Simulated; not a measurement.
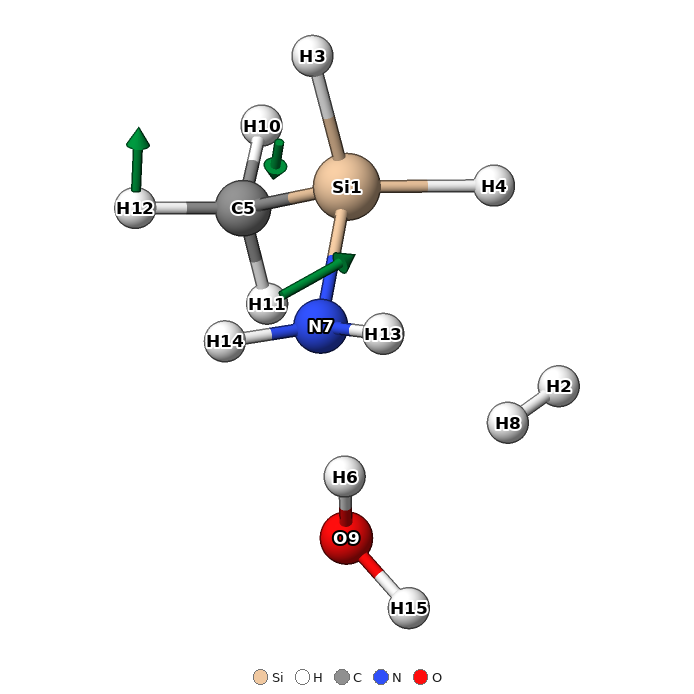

The arrows show one normal mode. Harmonic vibrations computed with RKS PBE0-D4/def2-TZVP at a stationary point of the same level.

Q: Describe the motion.

A: Mostly H–C–H bending.

Q: Estimate its harmonic wavenumber.

A: 1454 cm⁻¹; it is mode 27 of 39 counted from the lowest.

Time and hardware: the PBE0-D4/def2-TZVP vibrational analysis behind this (15 atoms in its input) took 98 s of wall time on 8 threads of Arm Neoverse V1. The host was shared, so the time is rough. The program was a development build.
